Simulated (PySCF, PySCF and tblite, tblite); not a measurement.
**C₇H₇F₃O: a path driven as rotation about a bond, and NMR exchange**

Aim: the barrier and rate of rotation about a bond in C₇H₇F₃O (`FC(F)(F)OC1=CC[C@@H]2C[C@H]12`), and what it does to NMR lines.

Computed with tblite 0.8.0 (tight binding) and PySCF 2.14.0 (DFT, with response routines of our own); each step states its level. Atoms count from 0 throughout.

### 1 The molecule as given

18 atoms, charge 0, multiplicity 1; geometry from: force field or distance geometry start.

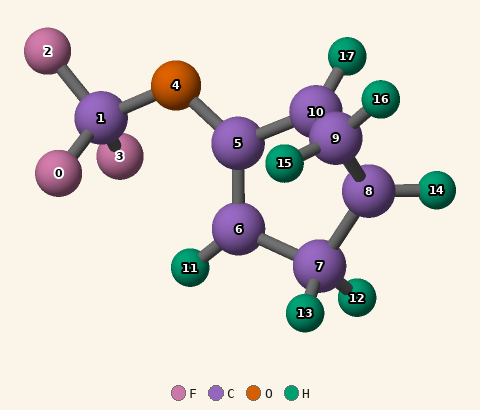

The starting geometry (fluorine pink, carbon purple, oxygen orange, hydrogen teal), atoms numbered.

### 2 GFN2-xTB relaxation, start minimum

The job: settings as JSON, then the geometry in Å.

```
{"job": {"xc": "GFN2-xTB", "basis": "xTB", "kind": "relax"}, "charge": 0, "multiplicity": 1}
F      3.002900    -0.103800    -0.465800
C      2.825100    -0.086600     0.866000
F      3.899400     0.540600     1.427000
F      2.817900    -1.353300     1.328200
O      1.645300     0.595500     1.250100
C      0.449700     0.113500     0.777400
C      0.232900    -0.967600     0.005400
C     -1.237900    -1.109400    -0.268700
C     -1.891200     0.043200     0.446100
C     -1.628300     1.478100     0.066800
C     -0.795600     0.823700     1.129300
H      0.962000    -1.662000    -0.381200
H     -1.616500    -2.065400     0.131500
H     -1.438500    -1.070400    -1.350800
H     -2.795900    -0.194200     0.995000
H     -1.171100     1.686300    -0.887600
H     -2.339500     2.234500     0.376900
H     -0.929600     1.103600     2.166600
```

Launch:

```bash
> OMP_NUM_THREADS=1 python ens_run.py task.json out
```

One launch serves the whole session.

Output:

```text
step      E/eV     max force
  0   -1001.46121    2.930
  1   -1001.65589    1.224
  2   -1001.68900    1.128
  3   -1001.71146    0.369
  4   -1001.72485    0.317
  5   -1001.74286    0.367
  6   -1001.75400    0.340
  7   -1001.76373    0.214
  8   -1001.77022    0.189
  9   -1001.77615    0.236
 10   -1001.78093    0.201
 11   -1001.78460    0.135
 12   -1001.78738    0.145
 13   -1001.78975    0.155
 14   -1001.79189    0.131
 15   -1001.79383    0.101
 16   -1001.79561    0.116
 17   -1001.79724    0.103
 18   -1001.79863    0.085
 19   -1001.79967    0.071
 20   -1001.80044    0.063
 21   -1001.80107    0.062
 22   -1001.80157    0.056
 23   -1001.80190    0.041
 24   -1001.80210    0.030
 25   -1001.80224    0.029
 26   -1001.80238    0.027
 27   -1001.80251    0.026
 28   -1001.80263    0.022
 29   -1001.80275    0.025
 30   -1001.80286    0.030
 31   -1001.80298    0.024
 32   -1001.80309    0.026
 33   -1001.80319    0.024
 34   -1001.80329    0.025
 35   -1001.80337    0.019
 36   -1001.80343    0.016
 37   -1001.80347    0.016
 38   -1001.80350    0.017
 39   -1001.80355    0.015
 40   -1001.80359    0.015
 41   -1001.80362    0.015
 42   -1001.80364    0.009
 43   -1001.80366    0.008
 44   -1001.80368    0.010
 45   -1001.80369    0.012
 46   -1001.80371    0.009
 47   -1001.80372    0.010
 48   -1001.80373    0.008
 49   -1001.80374    0.008
 50   -1001.80375    0.008
 51   -1001.80376    0.010
 52   -1001.80377    0.013
 53   -1001.80379    0.010
 54   -1001.80381    0.010
 55   -1001.80382    0.010
 56   -1001.80384    0.012
 57   -1001.80385    0.012
 58   -1001.80386    0.006
 59   -1001.80386    0.005
 60   -1001.80387    0.004
 61   -1001.80387    0.004
 62   -1001.80387    0.004
 63   -1001.80387    0.005
 64   -1001.80388    0.004
 65   -1001.80388    0.004
 66   -1001.80388    0.003
```

Hardware: 1 thread of Arm Neoverse V1, shared host.

The energy fell by 0.343 eV, and the atoms moved 0.10 Å (root mean square).

### 3 Relaxed scan, rotation

The job: settings as JSON, then the geometry in Å.

```
{"job": {"xc": "GFN2-xTB", "basis": "xTB", "coordinate": [["t", [6, 5, 4, 1], 0.5], ["t", [10, 5, 4, 1], 0.5]], "kind": "drive"}, "charge": 0, "multiplicity": 1}
F      3.003902    -0.038002    -0.415112
C      2.764728    -0.044683     0.909072
F      3.803451     0.548547     1.487374
F      2.807055    -1.339576     1.270508
O      1.658924     0.577349     1.259235
C      0.445219     0.086897     0.765151
C      0.207082    -0.927494    -0.057262
C     -1.269966    -1.118128    -0.260735
C     -1.901729     0.025127     0.516249
C     -1.562253     1.408386     0.060786
C     -0.787185     0.785182     1.193289
H      0.926439    -1.566762    -0.535812
H     -1.585171    -2.088957     0.128471
H     -1.530707    -1.086934    -1.320650
H     -2.847182    -0.153052     1.004660
H     -1.063977     1.531273    -0.888519
H     -2.246534     2.204701     0.309628
H     -0.830855     1.202444     2.185760
```

Output:

```text
point  coordinate     E/eV
  0    103.400    -1001.79680
  1    118.400    -1001.78118
  2    133.300    -1001.75868
  3    148.400    -1001.73760
  4    163.500    -1001.72495
  5    178.600    -1001.71942
  6    193.500    -1001.71912
  7    208.700    -1001.73737
  8    223.600    -1001.74715
  9    238.600    -1001.75314
 10    253.600    -1001.75509
 11    268.500    -1001.75372
```

Hardware: 1 thread of Arm Neoverse V1, shared host.

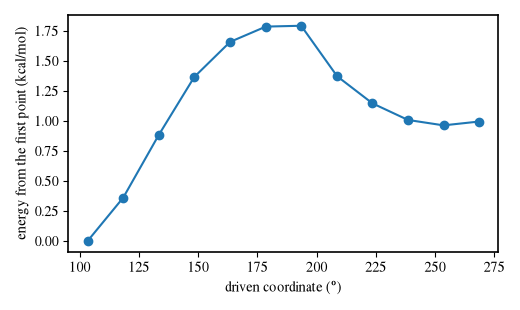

Energy along the scan.

### 4 Nudged elastic band, leg 1

The job, as its differences from that of step 3:

```diff
@@ -1,2 +1,2 @@
-{"job": {"xc": "GFN2-xTB", "basis": "xTB", "coordinate": [["t", [6, 5, 4, 1], 0.5], ["t", [10, 5, 4, 1], 0.5]], "kind": "drive"}, "charge": 0, "multiplicity": 1}
+{"job": {"xc": "GFN2-xTB", "basis": "xTB", "kind": "neb"}, "charge": 0, "multiplicity": 1}
 F      3.003902    -0.038002    -0.415112
```

Output:

```text
image   E - E0 / eV
  0       0.0000
  1       0.0305
  2       0.0704
  3       0.0880
  4       0.0852
  5       0.0554
  6       0.0476
```

Hardware: 1 thread of Arm Neoverse V1, shared host.

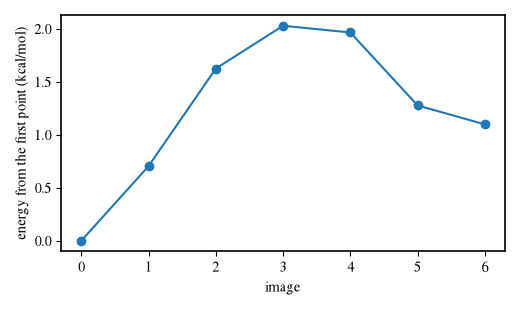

Energy along the band.

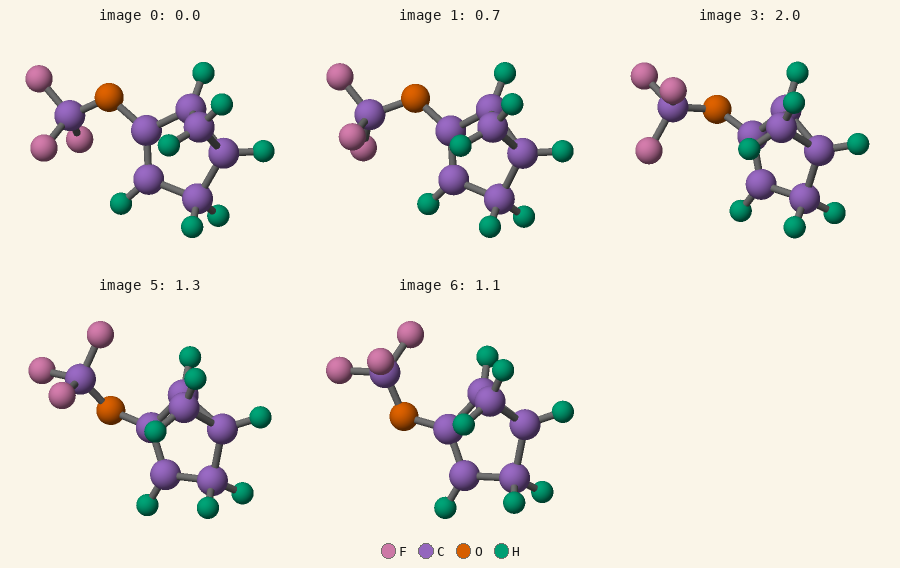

Images along the band, with energies in kcal/mol.

### 5 Saddle search, leg 1

The job: settings as JSON, then the geometry in Å.

```
{"job": {"xc": "GFN2-xTB", "basis": "xTB", "kind": "saddle"}, "charge": 0, "multiplicity": 1}
F      2.231139     1.485953    -0.082645
C      2.591815     0.305284     0.453977
F      3.676753     0.529388     1.186607
F      2.981574    -0.446478    -0.595963
O      1.661114    -0.257608     1.191942
C      0.399897    -0.388179     0.573850
C     -0.006356    -1.403085    -0.180034
C     -1.445048    -1.236303    -0.575077
C     -1.828622     0.123105    -0.011408
C     -1.076800     1.300015    -0.546218
C     -0.634389     0.656396     0.743818
H      0.581293    -2.252078    -0.477844
H     -2.052349    -2.036115    -0.145606
H     -1.565513    -1.276964    -1.660017
H     -2.836238     0.258038     0.350524
H     -0.458208     1.164911    -1.420111
H     -1.538979     2.272271    -0.479109
H     -0.681082     1.201448     1.673313
```

Output:

```text
step      E/eV     max force
  0   -1001.71592   0.0363
  1   -1001.71773   0.1325
  2   -1001.71681   0.0369
  3   -1001.71784   0.0307
  4   -1001.71862   0.0818
  5   -1001.71824   0.0118
  6   -1001.71876   0.0160
  7   -1001.71914   0.0322
  8   -1001.71940   0.0394
  9   -1001.71958   0.0313
 10   -1001.71962   0.0261
 11   -1001.71963   0.0000
lowest wavenumbers (cm-1): -27.8 51.5 82.9 224.6 262.9 297.6
```

Hardware: 1 thread of Arm Neoverse V1, shared host.

Point group C1; 1 imaginary mode, 28i cm⁻¹, carried by F0, F3, C9, C6. Steps downhill from it reached both ends.

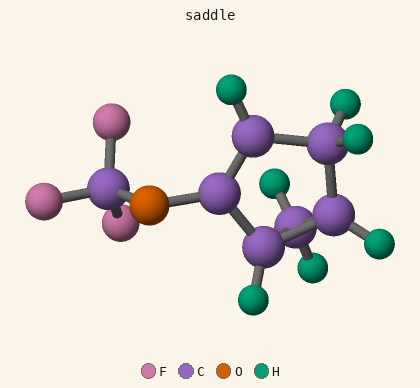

The saddle point.

### 6 Shieldings, start: PBE0/pcSseg-1

The job: settings as JSON, then the geometry in Å.

```
{"job": {"kind": "nmr", "xc": "PBE0", "basis": "pcSseg-1", "pop": false}, "charge": 0, "multiplicity": 1}
F      3.003902    -0.038002    -0.415112
C      2.764728    -0.044683     0.909072
F      3.803451     0.548547     1.487374
F      2.807055    -1.339576     1.270508
O      1.658924     0.577349     1.259235
C      0.445219     0.086897     0.765151
C      0.207082    -0.927494    -0.057262
C     -1.269966    -1.118128    -0.260735
C     -1.901729     0.025127     0.516249
C     -1.562253     1.408386     0.060786
C     -0.787185     0.785182     1.193289
H      0.926439    -1.566762    -0.535812
H     -1.585171    -2.088957     0.128471
H     -1.530707    -1.086934    -1.320650
H     -2.847182    -0.153052     1.004660
H     -1.063977     1.531273    -0.888519
H     -2.246534     2.204701     0.309628
H     -0.830855     1.202444     2.185760
```

Output:

```text
coarse grid: 16288 points
cycle   1  E = -644.6511932105  dE =  2.274e+00  |g| = 1.034e+00  |ddm| = 3.942e+00
cycle   2  E = -644.4970900196  dE =  1.541e-01  |g| = 1.468e+00  |ddm| = 1.259e+00
cycle   3  E = -644.8376038181  dE = -3.405e-01  |g| = 9.007e-02  |ddm| = 7.509e-01
cycle   4  E = -644.8381139254  dE = -5.101e-04  |g| = 7.512e-02  |ddm| = 1.346e-01
cycle   5  E = -644.8392300088  dE = -1.116e-03  |g| = 1.332e-02  |ddm| = 6.457e-02
cycle   6  E = -644.8392645233  dE = -3.451e-05  |g| = 4.951e-03  |ddm| = 1.301e-02
cycle   7  E = -644.8392699469  dE = -5.424e-06  |g| = 6.814e-04  |ddm| = 4.362e-03
final grid: 162080 points
cycle   8  E = -644.9344345693  dE = -6.020e-05  |g| = 1.083e-02  |ddm| = 3.832e-02
cycle   9  E = -644.9344138208  dE =  2.075e-05  |g| = 1.520e-02  |ddm| = 1.961e-02
cycle  10  E = -644.9344581840  dE = -4.436e-05  |g| = 1.375e-03  |ddm| = 1.156e-02
cycle  11  E = -644.9344585499  dE = -3.659e-07  |g| = 4.499e-04  |ddm| = 1.446e-03
cycle  12  E = -644.9344585881  dE = -3.819e-08  |g| = 1.398e-04  |ddm| = 4.478e-04
cycle  13  E = -644.9344585922  dE = -4.106e-09  |g| = 4.368e-05  |ddm| = 1.313e-04
cycle  14  E = -644.9344585926  dE = -3.934e-10  |g| = 9.521e-06  |ddm| = 3.886e-05
converged SCF energy = -644.9344585926

GIAO shielding tensors (ppm)
atom      isotropic    diamagn.    paramagn.     s11        s22        s33       span
  0 F      244.094     475.220    -231.126    163.077    215.080    354.123    191.046
  1 C       56.866     236.480    -179.614     52.552     53.004     65.041     12.489
  2 F      244.529     464.468    -219.939    179.502    197.253    356.833    177.331
  3 F      247.579     472.494    -224.916    164.093    219.112    359.530    195.437
  4 O      166.564     399.028    -232.464    116.820    176.642    206.231     89.411
  5 C       24.305     253.853    -229.547    -67.839     66.371     74.384    142.224
  6 C       76.779     257.984    -181.205     -7.757     79.816    158.278    166.035
  7 C      150.062     246.218     -96.156    136.535    149.059    164.593     28.058
  8 C      169.754     255.256     -85.502    131.030    162.883    215.348     84.317
  9 C      168.406     251.438     -83.032    137.288    158.272    209.657     72.369
 10 C      160.375     249.780     -89.405    115.818    150.319    214.988     99.170
 11 H       26.780      33.060      -6.280     22.354     27.789     30.196      7.842
 12 H       28.903      29.371      -0.468     24.170     26.432     36.106     11.936
 13 H       29.176      29.109       0.067     24.932     26.913     35.684     10.752
 14 H       29.976      31.434      -1.459     23.501     26.552     39.875     16.374
 15 H       31.620      30.755       0.865     25.956     29.866     39.038     13.082
 16 H       30.772      30.351       0.422     25.341     26.423     40.553     15.212
 17 H       29.760      31.213      -1.453     23.279     27.292     38.709     15.430
```

Run time: 39 s. Hardware: 1 thread of Arm Neoverse V1, shared host; peak memory 1.1 GiB.

In short: HOMO -6.95 eV, LUMO 0.23 eV; dipole 2.99 D.

### 7 Shieldings, saddle of leg 1: PBE0/pcSseg-1

The job: settings as JSON, then the geometry in Å.

```
{"job": {"kind": "nmr", "xc": "PBE0", "basis": "pcSseg-1", "pop": false}, "charge": 0, "multiplicity": 1}
F      2.276582     1.584120     0.099379
C      2.581554     0.322799     0.460394
F      3.727104     0.380466     1.129120
F      2.837901    -0.315592    -0.698903
O      1.662325    -0.261950     1.196957
C      0.398705    -0.387838     0.583744
C     -0.006091    -1.412877    -0.156290
C     -1.440964    -1.249840    -0.563472
C     -1.823627     0.120245    -0.024935
C     -1.065450     1.287758    -0.570428
C     -0.634016     0.662722     0.732169
H      0.583373    -2.266584    -0.437356
H     -2.053434    -2.039813    -0.123145
H     -1.553602    -1.310207    -1.647866
H     -2.833857     0.263954     0.325607
H     -0.439641     1.140859    -1.437612
H     -1.528544     2.260910    -0.520485
H     -0.688321     1.220868     1.653121
```

Output:

```text
coarse grid: 16288 points
cycle   1  E = -644.6497179037  dE =  2.255e+00  |g| = 1.037e+00  |ddm| = 3.935e+00
cycle   2  E = -644.4897274024  dE =  1.600e-01  |g| = 1.482e+00  |ddm| = 1.244e+00
cycle   3  E = -644.8358094661  dE = -3.461e-01  |g| = 9.561e-02  |ddm| = 7.566e-01
cycle   4  E = -644.8364852763  dE = -6.758e-04  |g| = 7.942e-02  |ddm| = 1.516e-01
cycle   5  E = -644.8378687041  dE = -1.383e-03  |g| = 1.230e-02  |ddm| = 7.035e-02
cycle   6  E = -644.8378969109  dE = -2.821e-05  |g| = 4.828e-03  |ddm| = 1.194e-02
cycle   7  E = -644.8379020000  dE = -5.089e-06  |g| = 5.550e-04  |ddm| = 4.110e-03
final grid: 162080 points
cycle   8  E = -644.9331944730  dE = -6.623e-05  |g| = 1.137e-02  |ddm| = 4.497e-02
cycle   9  E = -644.9331735150  dE =  2.096e-05  |g| = 1.570e-02  |ddm| = 2.058e-02
cycle  10  E = -644.9332199235  dE = -4.641e-05  |g| = 1.034e-03  |ddm| = 1.192e-02
cycle  11  E = -644.9332200994  dE = -1.759e-07  |g| = 4.243e-04  |ddm| = 1.013e-03
cycle  12  E = -644.9332201277  dE = -2.831e-08  |g| = 1.212e-04  |ddm| = 3.777e-04
cycle  13  E = -644.9332201305  dE = -2.808e-09  |g| = 4.757e-05  |ddm| = 1.298e-04
cycle  14  E = -644.9332201310  dE = -5.286e-10  |g| = 1.011e-05  |ddm| = 4.656e-05
converged SCF energy = -644.9332201310

GIAO shielding tensors (ppm)
atom      isotropic    diamagn.    paramagn.     s11        s22        s33       span
  0 F      238.228     475.333    -237.104    159.998    203.257    351.430    191.431
  1 C       57.533     236.808    -179.275     49.466     55.812     67.321     17.855
  2 F      248.447     465.017    -216.570    178.644    211.616    355.082    176.438
  3 F      241.673     474.158    -232.486    158.050    207.388    359.580    201.531
  4 O      184.934     400.967    -216.033    134.763    165.006    255.032    120.269
  5 C       21.945     254.310    -232.365    -72.337     67.186     70.986    143.322
  6 C       60.813     254.647    -193.835    -36.659     66.639    152.458    189.116
  7 C      150.736     248.008     -97.272    139.543    149.262    163.402     23.859
  8 C      168.692     256.991     -88.300    130.654    162.314    213.107     82.452
  9 C      167.448     251.243     -83.795    134.850    158.117    209.377     74.527
 10 C      159.829     249.188     -89.360    115.869    150.176    213.440     97.571
 11 H       26.312      31.877      -5.564     23.185     26.034     29.718      6.534
 12 H       28.934      29.092      -0.158     24.237     26.137     36.428     12.191
 13 H       29.217      29.022       0.195     25.171     26.774     35.705     10.534
 14 H       29.932      31.900      -1.968     23.404     26.631     39.760     16.355
 15 H       31.612      31.537       0.075     26.851     29.376     38.609     11.758
 16 H       30.716      30.800      -0.084     25.531     26.386     40.232     14.700
 17 H       29.763      31.470      -1.707     23.784     27.007     38.497     14.713
```

Wall time 39 s (1 thread of Arm Neoverse V1, shared host); peak memory 1.1 GiB.

Key values: HOMO -7.19 eV, LUMO -0.05 eV; dipole 3.14 D.

### 8 Shieldings, end: PBE0/pcSseg-1

The job: settings as JSON, then the geometry in Å.

```
{"job": {"kind": "nmr", "xc": "PBE0", "basis": "pcSseg-1", "pop": false}, "charge": 0, "multiplicity": 1}
F      2.178015     1.267479     2.206579
C      2.514441     0.530502     1.128419
F      3.814275     0.275915     1.242839
F      2.368453     1.355113     0.077404
O      1.858964    -0.604489     1.024479
C      0.495380    -0.560577     0.697308
C     -0.172157    -1.618101     0.250084
C     -1.625904    -1.300514     0.053687
C     -1.719618     0.184314     0.363782
C     -0.931835     1.105843    -0.510338
C     -0.351130     0.649801     0.804875
H      0.244049    -2.589056     0.059575
H     -2.243857    -1.890017     0.734931
H     -1.948288    -1.527887    -0.964540
H     -2.617631     0.549235     0.837824
H     -0.497429     0.714327    -1.417407
H     -1.249067     2.134725    -0.579223
H     -0.185968     1.360802     1.599425
```

Output:

```text
coarse grid: 16288 points
cycle   1  E = -644.6469561596  dE =  2.272e+00  |g| = 1.043e+00  |ddm| = 3.955e+00
cycle   2  E = -644.4761689892  dE =  1.708e-01  |g| = 1.501e+00  |ddm| = 1.293e+00
cycle   3  E = -644.8351979558  dE = -3.590e-01  |g| = 1.074e-01  |ddm| = 8.089e-01
cycle   4  E = -644.8363820124  dE = -1.184e-03  |g| = 8.189e-02  |ddm| = 1.653e-01
cycle   5  E = -644.8378847918  dE = -1.503e-03  |g| = 1.202e-02  |ddm| = 7.107e-02
cycle   6  E = -644.8379113305  dE = -2.654e-05  |g| = 4.570e-03  |ddm| = 1.129e-02
cycle   7  E = -644.8379159172  dE = -4.587e-06  |g| = 4.450e-04  |ddm| = 4.034e-03
final grid: 162080 points
cycle   8  E = -644.9335332830  dE = -6.777e-05  |g| = 1.096e-02  |ddm| = 4.270e-02
cycle   9  E = -644.9335121269  dE =  2.116e-05  |g| = 1.540e-02  |ddm| = 1.954e-02
cycle  10  E = -644.9335574375  dE = -4.531e-05  |g| = 1.181e-03  |ddm| = 1.150e-02
cycle  11  E = -644.9335576839  dE = -2.465e-07  |g| = 4.370e-04  |ddm| = 1.160e-03
cycle  12  E = -644.9335577148  dE = -3.087e-08  |g| = 1.381e-04  |ddm| = 4.096e-04
cycle  13  E = -644.9335577185  dE = -3.720e-09  |g| = 5.009e-05  |ddm| = 1.449e-04
cycle  14  E = -644.9335577191  dE = -5.753e-10  |g| = 1.068e-05  |ddm| = 4.902e-05
converged SCF energy = -644.9335577191

GIAO shielding tensors (ppm)
atom      isotropic    diamagn.    paramagn.     s11        s22        s33       span
  0 F      233.435     473.094    -239.659    158.370    189.801    352.133    193.763
  1 C       56.567     236.438    -179.871     51.880     53.063     64.759     12.879
  2 F      244.376     464.902    -220.526    179.433    198.079    355.615    176.182
  3 F      235.930     476.786    -240.856    163.686    197.734    346.369    182.683
  4 O      169.580     397.359    -227.779    130.927    168.220    209.593     78.666
  5 C       22.714     255.173    -232.459    -71.793     64.997     74.938    146.731
  6 C       73.649     254.378    -180.729    -14.843     81.230    154.559    169.402
  7 C      151.875     246.949     -95.074    141.025    150.286    164.314     23.289
  8 C      167.721     257.101     -89.380    128.817    162.572    211.774     82.957
  9 C      167.088     250.344     -83.256    134.965    159.119    207.179     72.214
 10 C      162.693     253.034     -90.341    120.459    154.463    213.157     92.697
 11 H       26.703      31.496      -4.793     23.349     25.929     30.830      7.481
 12 H       28.966      28.865       0.101     24.338     26.019     36.542     12.204
 13 H       29.223      28.931       0.291     24.934     26.694     36.041     11.107
 14 H       29.911      32.165      -2.254     23.433     26.688     39.612     16.179
 15 H       31.618      31.424       0.194     26.994     28.959     38.900     11.906
 16 H       30.689      31.058      -0.369     25.802     26.242     40.024     14.222
 17 H       29.459      32.317      -2.858     22.321     28.661     37.395     15.074
```

Run time: 39 s. Hardware: 1 thread of Arm Neoverse V1, shared host; peak memory 1.1 GiB.

Key values: HOMO -6.92 eV, LUMO 0.17 eV; dipole 2.95 D.

[end of part 1 of 2]
